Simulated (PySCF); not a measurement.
# CH9BOSi2: core binding energies at several levels of theory, part 3 of 4

PySCF 2.14.0. Atoms count from 0.

## Step 6: Core-electron binding energies: HF, X2C

The job: settings as JSON, then the geometry in Å.

```
{"job": {"kind": "xps", "xc": "HF"}, "charge": 0, "multiplicity": 1}
B     -2.661613     0.290106     0.173456
C     -1.570765     1.056859    -0.627128
O     -0.244567     1.031669    -0.151825
Si     0.764687    -0.286653    -0.325405
Si     2.754732     0.253405     0.777295
H     -3.797544     0.333954    -0.240836
H     -2.416836    -0.309592     1.193563
H     -1.632584     0.777338    -1.702937
H     -1.916715     2.114152    -0.629549
H      1.001316    -0.570307    -1.780900
H      0.137875    -1.520004     0.257052
H      2.492686     0.499326     2.228021
H      3.721260    -0.881893     0.647665
H      3.365974     1.477417     0.175418
```

Method: delta-SCF UKS HF, pcX-2 on the ionised atom, pcseg-1 elsewhere, spin-free X2C.

Output:

```text
ground state, core basis on atom 0 (B), 154 functions
  cycle   1  E = -721.51773643  |g| = 5.51e-01
  cycle   2  E = -721.59504113  |g| = 3.06e-01
  cycle   3  E = -721.61393721  |g| = 7.48e-02
  cycle   4  E = -721.61584908  |g| = 1.24e-02
  cycle   5  E = -721.61592208  |g| = 3.29e-03
  cycle   6  E = -721.61592789  |g| = 8.63e-04
  cycle   7  E = -721.61592842  |g| = 1.87e-04
  E(ground) = -721.61592842 Eh
hole in B 1s of atom 0
  cycle   1  E = -714.00344448  |g| = 1.13e+00
  cycle   2  E = -714.02944712  |g| = 7.67e-01
  cycle   3  E = -714.32420040  |g| = 3.16e-01
  cycle   4  E = -714.38256867  |g| = 1.02e-01
  cycle   5  E = -714.39096206  |g| = 3.98e-02
  cycle   6  E = -714.39259869  |g| = 1.29e-02
  cycle   7  E = -714.39294592  |g| = 4.10e-03
  cycle   8  E = -714.39298235  |g| = 1.90e-03
  cycle   9  E = -714.39298959  |g| = 9.65e-04
  cycle  10  E = -714.39299159  |g| = 4.50e-04
  E(ion) = -714.39299159 Eh   <S^2> = 0.7756   hole on atom = 1.000   binding energy = 196.546 eV
ground state, core basis on atom 1 (C), 154 functions
  cycle   1  E = -721.62518079  |g| = 2.72e-02
  cycle   2  E = -721.62525522  |g| = 4.17e-03
  cycle   3  E = -721.62525910  |g| = 1.68e-03
  cycle   4  E = -721.62525980  |g| = 3.13e-04
  E(ground) = -721.62525980 Eh
hole in C 1s of atom 1
  cycle   1  E = -710.34992021  |g| = 1.49e+00
  cycle   2  E = -710.69453483  |g| = 7.88e-01
  cycle   3  E = -710.89444115  |g| = 1.24e-01
  cycle   4  E = -710.90056691  |g| = 3.56e-02
  cycle   5  E = -710.90131848  |g| = 1.79e-02
  cycle   6  E = -710.90181608  |g| = 1.07e-02
  cycle   7  E = -710.90213441  |g| = 4.10e-03
  cycle   8  E = -710.90218249  |g| = 1.32e-03
  cycle   9  E = -710.90218630  |g| = 6.09e-04
  cycle  10  E = -710.90218716  |g| = 2.28e-04
  E(ion) = -710.90218716 Eh   <S^2> = 0.7920   hole on atom = 1.000   binding energy = 291.790 eV
ground state, core basis on atom 2 (O), 154 functions
  cycle   1  E = -721.65958671  |g| = 3.90e-02
  cycle   2  E = -721.65973103  |g| = 9.30e-03
  cycle   3  E = -721.65974322  |g| = 5.41e-03
  cycle   4  E = -721.65974795  |g| = 5.61e-04
  cycle   5  E = -721.65974811  |g| = 2.20e-04
  E(ground) = -721.65974811 Eh
hole in O 1s of atom 2
  cycle   1  E = -701.09632946  |g| = 2.21e+00
  cycle   2  E = -701.61538843  |g| = 1.19e+00
  cycle   3  E = -701.92090126  |g| = 1.07e-01
  cycle   4  E = -701.92424472  |g| = 2.06e-02
  cycle   5  E = -701.92460453  |g| = 1.04e-02
  cycle   6  E = -701.92472113  |g| = 3.85e-03
  cycle   7  E = -701.92474059  |g| = 1.03e-03
  cycle   8  E = -701.92474194  |g| = 3.32e-04
  E(ion) = -701.92474194 Eh   <S^2> = 0.7691   hole on atom = 1.000   binding energy = 537.017 eV
ground state, core basis on atom 3 (Si), 165 functions
  cycle   1  E = -721.69749232  |g| = 8.31e-02
  cycle   2  E = -721.69786031  |g| = 2.92e-02
  cycle   3  E = -721.69798491  |g| = 1.16e-02
  cycle   4  E = -721.69801041  |g| = 8.66e-04
  cycle   5  E = -721.69801083  |g| = 2.93e-04
  E(ground) = -721.69801083 Eh
hole in Si 1s of atom 3
  cycle   1  E = -652.73910082  |g| = 4.32e+00
  cycle   2  E = -653.68659598  |g| = 1.01e+00
  cycle   3  E = -653.79037154  |g| = 1.08e-01
  cycle   4  E = -653.79355337  |g| = 4.42e-02
  cycle   5  E = -653.79431877  |g| = 8.59e-03
  cycle   6  E = -653.79437617  |g| = 3.31e-03
  cycle   7  E = -653.79439389  |g| = 1.66e-03
  cycle   8  E = -653.79440048  |g| = 8.20e-04
  cycle   9  E = -653.79440233  |g| = 3.41e-04
  E(ion) = -653.79440233 Eh   <S^2> = 0.7546   hole on atom = 1.000   binding energy = 1847.751 eV
hole in Si 2p of atom 3
  cycle   1  E = -717.45403776  |g| = 1.21e+00
  cycle   2  E = -717.74493466  |g| = 4.08e-01
  cycle   3  E = -717.77777066  |g| = 4.48e-02
  cycle   4  E = -717.77861423  |g| = 2.44e-02
  cycle   5  E = -717.77892473  |g| = 7.38e-03
  cycle   6  E = -717.77900206  |g| = 3.84e-03
  cycle   7  E = -717.77903561  |g| = 1.80e-03
  cycle   8  E = -717.77904436  |g| = 7.06e-04
  cycle   9  E = -717.77904562  |g| = 2.26e-04
  E(ion) = -717.77904562 Eh   <S^2> = 0.7603   hole on atom = 1.002   binding energy = 106.640 eV
  2p3/2 = 106.449 eV   2p1/2 = 107.043 eV
ground state, core basis on atom 4 (Si), 165 functions
  cycle   1  E = -721.68872510  |g| = 7.20e-02
  cycle   2  E = -721.68889089  |g| = 6.26e-03
  cycle   3  E = -721.68889965  |g| = 2.25e-03
  cycle   4  E = -721.68890094  |g| = 9.52e-04
  cycle   5  E = -721.68890126  |g| = 2.34e-04
  E(ground) = -721.68890126 Eh
hole in Si 1s of atom 4
  cycle   1  E = -652.75365509  |g| = 4.32e+00
  cycle   2  E = -653.71582353  |g| = 1.01e+00
  cycle   3  E = -653.81021364  |g| = 7.34e-02
  cycle   4  E = -653.81142999  |g| = 1.18e-02
  cycle   5  E = -653.81152173  |g| = 5.31e-03
  cycle   6  E = -653.81155031  |g| = 2.85e-03
  cycle   7  E = -653.81156468  |g| = 1.61e-03
  cycle   8  E = -653.81157268  |g| = 7.56e-04
  cycle   9  E = -653.81157454  |g| = 2.80e-04
  E(ion) = -653.81157454 Eh   <S^2> = 0.7552   hole on atom = 1.000   binding energy = 1847.036 eV
hole in Si 2p of atom 4
  cycle   1  E = -717.46422252  |g| = 1.20e+00
  cycle   2  E = -717.76367254  |g| = 3.90e-01
  cycle   3  E = -717.78830284  |g| = 2.64e-02
  cycle   4  E = -717.78881561  |g| = 9.97e-03
  cycle   5  E = -717.78894377  |g| = 5.73e-03
  cycle   6  E = -717.78900114  |g| = 3.21e-03
  cycle   7  E = -717.78902535  |g| = 1.51e-03
  cycle   8  E = -717.78903201  |g| = 6.29e-04
  cycle   9  E = -717.78903300  |g| = 2.48e-04
  E(ion) = -717.78903300 Eh   <S^2> = 0.7627   hole on atom = 1.002   binding energy = 106.121 eV
  2p3/2 = 105.921 eV   2p1/2 = 106.515 eV
```

It took 37 s on 1 thread of Arm Neoverse V1, shared host; peak memory 0.63 GiB.

Binding energies by hole, beside the orbital energy of the ground state; the difference holds orbital relaxation and, for a density functional, its self-interaction error:

```
       hole  stands for                   environment  ΔSCF (eV; 2p as the shell's mean)  −ε (eV)   ⟨S²⟩
  B1s on B0          B0        boron bonded to C, 2 H                             196.55    207.1  0.776
  C1s on C1          C1     sp3 CH2 bonded to B and O                             291.79    306.8  0.792
  O1s on O2          O2        oxygen bonded to C, Si                             537.02    559.6  0.769
Si1s on Si3         Si3  silicon bonded to O, Si, 2 H                            1847.75   1876.5  0.755
Si2p on Si3         Si3  silicon bonded to O, Si, 2 H                             106.65    115.5  0.760
Si1s on Si4         Si4     silicon bonded to Si, 3 H                            1847.04   1875.8  0.755
Si2p on Si4         Si4     silicon bonded to Si, 3 H                             106.12    115.0  0.763
```

With the spin-orbit splitting: Si3 2p3/2 106.45, 2p1/2 107.04 eV; Si4 2p3/2 105.92, 2p1/2 106.52 eV. The table gives each 2p level as the mean over the whole 2p shell (two parts 2p3/2, one part 2p1/2), which differs a little from the single hole in the log.

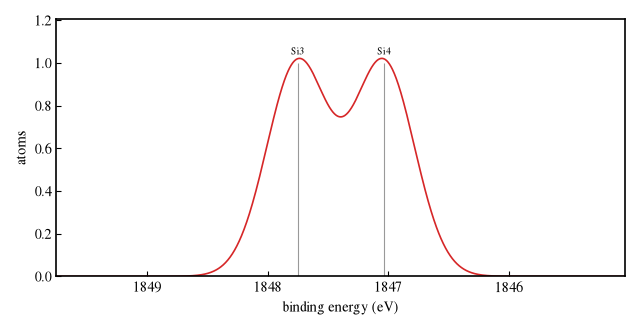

The Si1s photoelectron lines, weighted by the number of atoms. Lines are broadened to a width of 0.60 eV (Gaussian).

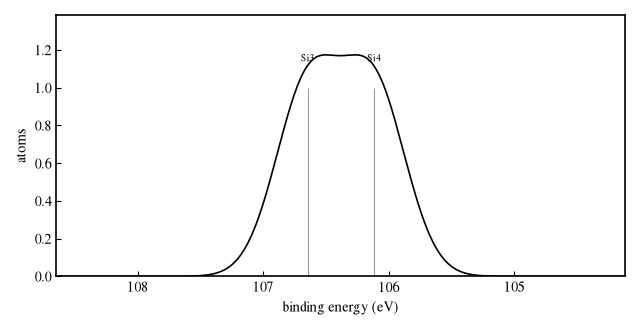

The Si2p photoelectron lines, weighted by the number of atoms. Lines are broadened to a width of 0.60 eV (Gaussian).

## Step 7: Core-electron binding energies: SCAN, X2C

The job, as its differences from that of step 6:

```diff
@@ -1,2 +1,2 @@
-{"job": {"kind": "xps", "xc": "HF"}, "charge": 0, "multiplicity": 1}
+{"job": {"kind": "xps", "basis": "pcX-1"}, "charge": 0, "multiplicity": 1}
 B     -2.661613     0.290106     0.173456
```

Method: delta-SCF UKS SCAN, pcX-1 on the ionised atom, pcseg-1 elsewhere, spin-free X2C.

Output:

```text
ground state, core basis on atom 0 (B), 133 functions
  cycle   1  E = -723.52594390  |g| = 6.15e-01
  cycle   2  E = -723.25392618  |g| = 1.31e+00
  cycle   3  E = -723.60279887  |g| = 9.25e-02
  cycle   4  E = -723.60463782  |g| = 3.74e-02
  cycle   5  E = -723.60500942  |g| = 1.09e-02
  cycle   6  E = -723.60503786  |g| = 2.52e-03
  cycle   7  E = -723.60504036  |g| = 5.93e-04
  cycle   8  E = -723.60504070  |g| = 7.90e-05
  E(ground) = -723.67604126 Eh
hole in B 1s of atom 0
  cycle   1  E = -715.98782364  |g| = 1.14e+00
  cycle   2  E = -714.16582139  |g| = 1.86e+00
  cycle   3  E = -716.22496211  |g| = 4.66e-01
  cycle   4  E = -716.24470123  |g| = 4.39e-01
  cycle   5  E = -716.37021149  |g| = 1.69e-01
  cycle   6  E = -716.31797870  |g| = 2.70e-01
  cycle   7  E = -716.39665031  |g| = 8.39e-02
  cycle   8  E = -716.33064449  |g| = 2.37e-01
  cycle   9  E = -716.38345835  |g| = 1.28e-01
  cycle  10  E = -716.37811823  |g| = 1.44e-01
  cycle  11  E = -716.38357887  |g| = 1.27e-01
  cycle  12  E = -716.39845280  |g| = 6.04e-02
  cycle  13  E = -716.39983750  |g| = 4.58e-02
  cycle  14  E = -716.40028272  |g| = 3.89e-02
  cycle  15  E = -716.40187130  |g| = 6.10e-03
  cycle  16  E = -716.40164635  |g| = 1.54e-02
  cycle  17  E = -716.40187999  |g| = 4.14e-03
  cycle  18  E = -716.40189804  |g| = 1.87e-03
  cycle  19  E = -716.40190171  |g| = 5.14e-04
  cycle  20  E = -716.40190158  |g| = 2.50e-04
  E(ion) = -716.47291767 Eh   <S^2> = 1.2190   hole on atom = 1.000   binding energy = 196.007 eV
ground state, core basis on atom 1 (C), 133 functions
  cycle   1  E = -723.60637705  |g| = 2.98e-02
  cycle   2  E = -723.60625039  |g| = 3.47e-02
  cycle   3  E = -723.60653321  |g| = 3.82e-03
  cycle   4  E = -723.60653526  |g| = 1.19e-03
  cycle   5  E = -723.60653718  |g| = 1.73e-04
  E(ground) = -723.67602451 Eh
hole in C 1s of atom 1
  cycle   1  E = -712.31978448  |g| = 1.50e+00
  cycle   2  E = -710.36531419  |g| = 2.34e+00
  cycle   3  E = -712.67319702  |g| = 6.62e-01
  cycle   4  E = -712.80436295  |g| = 4.44e-01
  cycle   5  E = -712.87309368  |g| = 1.11e-01
  cycle   6  E = -712.87798202  |g| = 2.33e-02
  cycle   7  E = -712.87837074  |g| = 5.03e-03
  cycle   8  E = -712.87839625  |g| = 1.96e-03
  cycle   9  E = -712.87840086  |g| = 1.01e-03
  cycle  10  E = -712.87840192  |g| = 3.71e-04
  E(ion) = -712.94610096 Eh   <S^2> = 0.7707   hole on atom = 1.000   binding energy = 291.976 eV
ground state, core basis on atom 2 (O), 133 functions
  cycle   1  E = -723.61004414  |g| = 3.92e-02
  cycle   2  E = -723.60976593  |g| = 4.68e-02
  cycle   3  E = -723.61033002  |g| = 7.26e-03
  cycle   4  E = -723.61033402  |g| = 6.71e-03
  cycle   5  E = -723.61034176  |g| = 3.25e-04
  E(ground) = -723.67691424 Eh
hole in O 1s of atom 2
  cycle   1  E = -703.01565250  |g| = 2.22e+00
  cycle   2  E = -702.29014443  |g| = 2.30e+00
  cycle   3  E = -703.75177635  |g| = 4.75e-01
  cycle   4  E = -703.82754257  |g| = 1.51e-01
  cycle   5  E = -703.84033837  |g| = 4.85e-02
  cycle   6  E = -703.84141084  |g| = 8.53e-03
  cycle   7  E = -703.84144486  |g| = 2.97e-03
  cycle   8  E = -703.84145076  |g| = 6.42e-04
  cycle   9  E = -703.84145204  |g| = 2.45e-04
  E(ion) = -703.90873544 Eh   <S^2> = 0.7619   hole on atom = 1.000   binding energy = 537.920 eV
ground state, core basis on atom 3 (Si), 145 functions
  cycle   1  E = -723.70537605  |g| = 1.82e-01
  cycle   2  E = -723.70541687  |g| = 3.72e-02
  cycle   3  E = -723.70528802  |g| = 3.78e-02
  cycle   4  E = -723.70549658  |g| = 1.35e-02
  cycle   5  E = -723.70552858  |g| = 7.53e-04
  cycle   6  E = -723.70552945  |g| = 1.02e-04
  E(ground) = -723.73294218 Eh
hole in Si 1s of atom 3
  cycle   1  E = -654.76181500  |g| = 4.35e+00
  cycle   2  E = -654.69019840  |g| = 2.18e+00
  cycle   3  E = -655.37270968  |g| = 8.34e-01
  cycle   4  E = -655.76571302  |g| = 3.61e-01
  cycle   5  E = -655.80264779  |g| = 2.25e-01
  cycle   6  E = -655.82483481  |g| = 2.80e-02
  cycle   7  E = -655.82512039  |g| = 1.20e-02
  cycle   8  E = -655.82519133  |g| = 3.20e-03
  cycle   9  E = -655.82519598  |g| = 5.17e-04
  cycle  10  E = -655.82519664  |g| = 1.02e-04
  E(ion) = -655.86063784 Eh   <S^2> = 0.7521   hole on atom = 1.000   binding energy = 1846.899 eV
hole in Si 2p of atom 3
  cycle   1  E = -719.41932230  |g| = 1.23e+00
  cycle   2  E = -719.19673088  |g| = 1.15e+00
  cycle   3  E = -719.69202249  |g| = 3.03e-01
  cycle   4  E = -719.73587980  |g| = 1.67e-01
  cycle   5  E = -719.74474234  |g| = 6.86e-02
  cycle   6  E = -719.74711442  |g| = 7.29e-03
  cycle   7  E = -719.74713507  |g| = 3.86e-03
  cycle   8  E = -719.74714227  |g| = 5.71e-04
  cycle   9  E = -719.74714151  |g| = 1.34e-04
  E(ion) = -719.78521562 Eh   <S^2> = 0.7514   hole on atom = 1.002   binding energy = 107.423 eV
  2p3/2 = 107.173 eV   2p1/2 = 107.795 eV
ground state, core basis on atom 4 (Si), 145 functions
  cycle   1  E = -723.70277242  |g| = 1.81e-01
  cycle   2  E = -723.70283912  |g| = 3.84e-02
  cycle   3  E = -723.70281532  |g| = 3.87e-02
  cycle   4  E = -723.70316034  |g| = 1.27e-02
  cycle   5  E = -723.70318782  |g| = 2.68e-03
  cycle   6  E = -723.70319114  |g| = 2.05e-04
  E(ground) = -723.73064217 Eh
hole in Si 1s of atom 4
  cycle   1  E = -654.78246570  |g| = 4.35e+00
  cycle   2  E = -653.49237262  |g| = 2.33e+00
  cycle   3  E = -646.93982798  |g| = 2.54e+00
  cycle   4  E = -655.78090429  |g| = 3.34e-01
  cycle   5  E = -655.82218225  |g| = 2.03e-01
  cycle   6  E = -655.84560780  |g| = 5.13e-02
  cycle   7  E = -655.84646290  |g| = 2.37e-02
  cycle   8  E = -655.84672979  |g| = 6.92e-03
  cycle   9  E = -655.84674973  |g| = 2.73e-03
  cycle  10  E = -655.84675404  |g| = 4.52e-04
  E(ion) = -655.88233338 Eh   <S^2> = 0.7524   hole on atom = 1.000   binding energy = 1846.247 eV
hole in Si 2p of atom 4
  cycle   1  E = -719.43752961  |g| = 1.22e+00
  cycle   2  E = -719.40870606  |g| = 9.87e-01
  cycle   3  E = -719.74864464  |g| = 1.53e-01
  cycle   4  E = -719.76282793  |g| = 7.53e-02
  cycle   5  E = -719.76493222  |g| = 4.40e-02
  cycle   6  E = -719.76576772  |g| = 7.14e-03
  cycle   7  E = -719.76578702  |g| = 3.25e-03
  cycle   8  E = -719.76579242  |g| = 6.16e-04
  cycle   9  E = -719.76579244  |g| = 1.88e-04
  E(ion) = -719.80484866 Eh   <S^2> = 0.7526   hole on atom = 1.002   binding energy = 106.826 eV
  2p3/2 = 106.623 eV   2p1/2 = 107.243 eV
```

It took 40 s on 1 thread of Arm Neoverse V1, shared host; peak memory 0.54 GiB.

Binding energies by hole, beside the orbital energy of the ground state; the difference holds orbital relaxation and, for a density functional, its self-interaction error:

```
       hole  stands for                   environment  ΔSCF (eV; 2p as the shell's mean)  −ε (eV)   ⟨S²⟩
  B1s on B0          B0        boron bonded to C, 2 H                  196.01 (doubtful)    180.3  1.219
  C1s on C1          C1     sp3 CH2 bonded to B and O                             291.98    274.8  0.771
  O1s on O2          O2        oxygen bonded to C, Si                             537.92    516.4  0.762
Si1s on Si3         Si3  silicon bonded to O, Si, 2 H                            1846.90   1793.9  0.752
Si2p on Si3         Si3  silicon bonded to O, Si, 2 H                             107.38     96.7  0.751
Si1s on Si4         Si4     silicon bonded to Si, 3 H                            1846.25   1793.2  0.752
Si2p on Si4         Si4     silicon bonded to Si, 3 H                             106.83     96.2  0.753
```

Doubtful: the ion did not converge, its hole moved, or its ⟨S²⟩ is well above 0.75.

With the spin-orbit splitting: Si3 2p3/2 107.17, 2p1/2 107.79 eV; Si4 2p3/2 106.62, 2p1/2 107.24 eV. The table gives each 2p level as the mean over the whole 2p shell (two parts 2p3/2, one part 2p1/2), which differs a little from the single hole in the log.

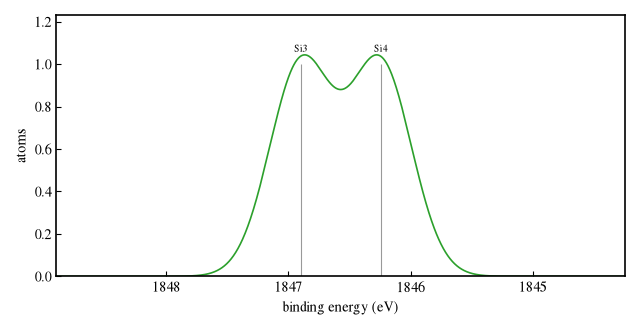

The Si1s photoelectron lines, weighted by the number of atoms. Lines are broadened to a width of 0.60 eV (Gaussian).

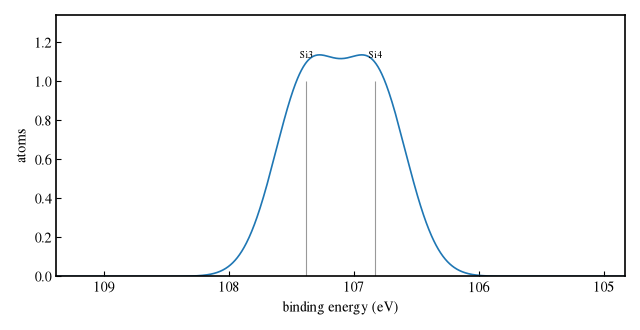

The Si2p photoelectron lines, weighted by the number of atoms. Lines are broadened to a width of 0.60 eV (Gaussian).

(Part 3 of 4 ends here.)
